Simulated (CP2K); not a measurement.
# CHFOSSi (SMILES O=C1S[SiH]1F) at IPEA1-xTB

Aim: the energy change on altering one bond length of CHFOSSi at IPEA1-xTB, from 2 runs. 

The results are computed with CP2K 2026.2.

**1. The molecule**

The species is CHFOSSi (6 atoms), meant as a singlet with charge 0. As SMILES, `O=C1S[SiH]1F`. The shape is that of a GFN2-xTB optimisation.

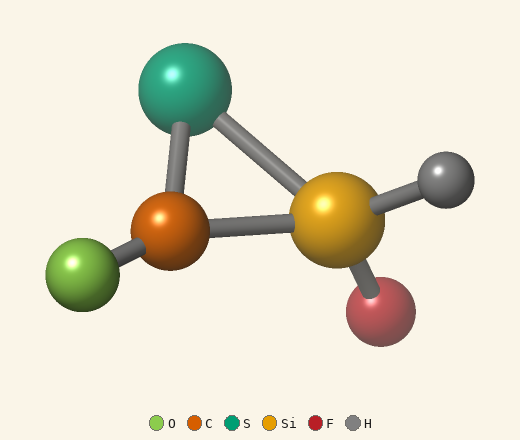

The structure, seen from a chosen angle (oxygen green, carbon orange, sulfur teal, silicon amber, fluorine red, hydrogen grey).

**2. Energy and forces at IPEA1-xTB**

run.inp

```
&GLOBAL
    PROJECT_NAME run
    RUN_TYPE ENERGY_FORCE
    PRINT_LEVEL MEDIUM
&END GLOBAL

&FORCE_EVAL
    METHOD Quickstep
    &DFT
        &QS
            METHOD XTB
            EPS_DEFAULT 1.0E-10
            &XTB
                GFN_TYPE TBLITE
                &TBLITE
                    METHOD IPEA1
                &END TBLITE
                CHECK_ATOMIC_CHARGES F
            &END XTB
        &END QS
        &POISSON
            PERIODIC NONE
            POISSON_SOLVER ANALYTIC
        &END POISSON
        &SCF
            SCF_GUESS ATOMIC
            EPS_SCF 1.0E-06
            MAX_SCF 150
            ADDED_MOS 2
            &DIAGONALIZATION
                ALGORITHM STANDARD
            &END DIAGONALIZATION
            &MIXING
                METHOD DIRECT_P_MIXING
                ALPHA 0.4
            &END MIXING
            &SMEAR ON
                METHOD FERMI_DIRAC
                ELECTRONIC_TEMPERATURE [K] 300
            &END SMEAR
        &END SCF
        &PRINT
            &MOMENTS
                PERIODIC F
                REFERENCE COM
                MAX_MOMENT 1
            &END MOMENTS
            &MO ON
                ENERGIES T
                OCCUPATION_NUMBERS T
                NDIGITS 6
                &EACH
                    QS_SCF 0
                &END EACH
                ADD_LAST NUMERIC
            &END MO
            &HIRSHFELD OFF
            &END HIRSHFELD
        &END PRINT
    &END DFT
    &SUBSYS
        &CELL
            ABC 18.6 19.8 18.3
            PERIODIC NONE
        &END CELL
        &COORD
            SCALED T
            O    0.53026828   0.40338687   0.50521530
            C    0.51374409   0.46073333   0.49864098
            S    0.42967634   0.50054545   0.46954590
            Si   0.52632312   0.55335707   0.50132623
            F    0.57032366   0.58788889   0.43603224
            H    0.52788763   0.59661313   0.56396776
        &END COORD
    &END SUBSYS
    &PRINT
        &FORCES ON
        &END FORCES
    &END PRINT
&END FORCE_EVAL
```

Launch:

```bash
OMP_NUM_THREADS=1 cp2k.psmp -i run.inp -o run.out
```

The log of the run:

```text
CP2K| version string:                                       CP2K version 2026.2
[...]
 GLOBAL| Method name                                                        CP2K
[...]
 GLOBAL| Run type                                                   ENERGY_FORCE
[...]
                             - Atoms:                                          6
[...]
                             - Spherical basis functions:                     35
[...]
 Number of electrons:                                                         28
[...]
  *** SCF run converged in    19 steps ***
[...]
  Fermi energy:                                                -0.31509845816727
[...]
 TB_DIPOLE| Moment [Debye]          0.12312182       2.16507387       1.14844292
 TB_DIPOLE| Derivative [a.u.]       0.00000000       0.00000000       0.00000000
[...]
 ENERGY| Total FORCE_EVAL ( QS ) energy [hartree]            -18.824192864644814
 FORCES| Atomic forces [hartree/bohr]
 FORCES|   Atom     x               y               z               |f|
 FORCES|      1 -2.36706031E-02  2.23815960E-02 -9.15002435E-03   3.38372020E-02
 FORCES|      2  5.04643016E-02 -2.83973340E-02  1.91237248E-02   6.09817281E-02
 FORCES|      3 -7.35474195E-05  1.82586004E-02  1.16752933E-04   1.82591218E-02
 FORCES|      4 -1.58722198E-02 -4.05977100E-04 -1.46511490E-02   2.16043594E-02
 FORCES|      5 -9.60710027E-03 -6.25308312E-03  1.41366547E-02   1.82000667E-02
 FORCES|      6 -1.24083107E-03 -5.58380217E-03 -9.57595898E-03   1.11542592E-02
 FORCES| Sum     1.93638508E-16 -1.71737624E-16 -2.49800181E-16
 FORCES| Total atomic force                                       3.59707956E-16
[...]
```

It took 1.1 s on 1 thread of Intel Xeon 6975P-C (Granite Rapids), shared host; peak memory 0.19 GiB.

**3. The distorted shape, same level**

job.inp

```
&GLOBAL
 PROJECT job
 RUN_TYPE ENERGY_FORCE
 PRINT_LEVEL MEDIUM
&END GLOBAL

&FORCE_EVAL
 METHOD Quickstep
 &DFT
  &QS
   METHOD XTB
   EPS_DEFAULT 1.0E-10
   &XTB
    GFN_TYPE TBLITE
    &TBLITE
     METHOD IPEA1
    &END TBLITE
    CHECK_ATOMIC_CHARGES F
   &END XTB
  &END QS
  &POISSON
   PERIODIC NONE
   POISSON_SOLVER ANALYTIC
  &END POISSON
  &SCF
   SCF_GUESS ATOMIC
   EPS_SCF 1.0E-06
   MAX_SCF 150
   ADDED_MOS 2
   &DIAGONALIZATION
    ALGORITHM STANDARD
   &END DIAGONALIZATION
   &MIXING
    METHOD DIRECT_P_MIXING
    ALPHA 0.4
   &END MIXING
   &SMEAR ON
    METHOD FERMI_DIRAC
    ELECTRONIC_TEMPERATURE [K] 300
   &END SMEAR
  &END SCF
  &PRINT
   &MOMENTS
    PERIODIC F
    REFERENCE COM
    MAX_MOMENT 1
   &END MOMENTS
   &MO ON
    ENERGIES T
    OCCUPATION_NUMBERS T
    NDIGITS 6
    &EACH
     QS_SCF 0
    &END EACH
    ADD_LAST NUMERIC
   &END MO
   &HIRSHFELD OFF
   &END HIRSHFELD
  &END PRINT
 &END DFT
 &SUBSYS
  &CELL
   ABC 18.6 20.1 18.7
   PERIODIC NONE
  &END CELL
  &COORD
   SCALED T
   O    0.53026828   0.39737189   0.49437575
   C    0.51374409   0.45386244   0.48794206
   S    0.42967634   0.49308035   0.45946933
   Si   0.52632312   0.54510373   0.49056987
   F    0.57032366   0.57912015   0.42667254
   H    0.52843522   0.60262811   0.57332746
  &END COORD
 &END SUBSYS
 &PRINT
  &FORCES ON
  &END FORCES
 &END PRINT
&END FORCE_EVAL
```

Launch:

```bash
OMP_NUM_THREADS=1 cp2k.psmp -i job.inp -o job.out
```

The log of the run:

```text
CP2K| version string:                                       CP2K version 2026.2
[...]
 GLOBAL| Method name                                                        CP2K
[...]
 GLOBAL| Run type                                                   ENERGY_FORCE
[...]
                             - Atoms:                                          6
[...]
                             - Spherical basis functions:                     35
[...]
 Number of electrons:                                                         28
[...]
  *** SCF run converged in    18 steps ***
[...]
  Fermi energy:                                                -0.31814118455913
[...]
 TB_DIPOLE| Moment [Debye]          0.00491947       1.96772301       1.04191372
 TB_DIPOLE| Derivative [a.u.]       0.00000000       0.00000000       0.00000000
[...]
 ENERGY| Total FORCE_EVAL ( QS ) energy [hartree]            -18.761872061954278
 FORCES| Atomic forces [hartree/bohr]
 FORCES|   Atom     x               y               z               |f|
 FORCES|      1 -2.38321762E-02  2.73063190E-02 -9.69866097E-03   3.75189512E-02
 FORCES|      2  4.89894929E-02 -3.21244176E-02  2.17145749E-02   6.24777671E-02
 FORCES|      3  2.54036810E-03  1.96249404E-02  1.39082133E-03   1.98374933E-02
 FORCES|      4 -1.29757811E-02  4.04303694E-02  3.31669137E-02   5.38797720E-02
 FORCES|      5 -1.24727653E-02 -6.33173460E-03  2.04895682E-02   2.48089327E-02
 FORCES|      6 -2.24913845E-03 -4.89054766E-02 -6.70632171E-02   8.30317972E-02
 FORCES| Sum     9.06393016E-17 -5.96744876E-16  9.71445147E-17
 FORCES| Total atomic force                                       6.11356677E-16
[...]
```

Run time: 0.99 s. Hardware: 1 thread of Intel Xeon 6975P-C (Granite Rapids), shared host; peak memory 0.19 GiB.

**4. Summary of results**

Level: IPEA1-xTB.

```
                                                          quantity         value
                                         first shape: total energy  -18.82419 Eh
            first shape: dipole moment (from atomic charges alone)        2.45 D
                                          first shape: HOMO energy     -10.87 eV
                                          first shape: LUMO energy      -7.68 eV
                                        first shape: HOMO–LUMO gap       3.19 eV
                             first shape: largest force on an atom    3.136 eV/Å
                                     distorted shape: total energy  -18.76187 Eh
        distorted shape: dipole moment (from atomic charges alone)        2.23 D
                                      distorted shape: HOMO energy     -10.88 eV
                                      distorted shape: LUMO energy      -7.76 eV
                                    distorted shape: HOMO–LUMO gap       3.12 eV
                         distorted shape: largest force on an atom    4.270 eV/Å
energy change with the Si4–H6 bond stretched from 1.431 to 1.932 Å      1.696 eV
```

**Reading.** With the Si4–H6 bond stretched from 1.431 to 1.932 Å the energy rises by 1.70 eV (39 kcal/mol). The first shape isn't relaxed at this level, so the change isn't measured from a minimum. The largest force (first shape) is 3.14 eV/Å: the shape isn't a stationary point for this species at this level. The dipole (first shape) comes from point charges on the atoms alone, without atomic dipoles, so it is partial. The dipole (distorted shape) comes from point charges on the atoms alone, without atomic dipoles, so it is partial.
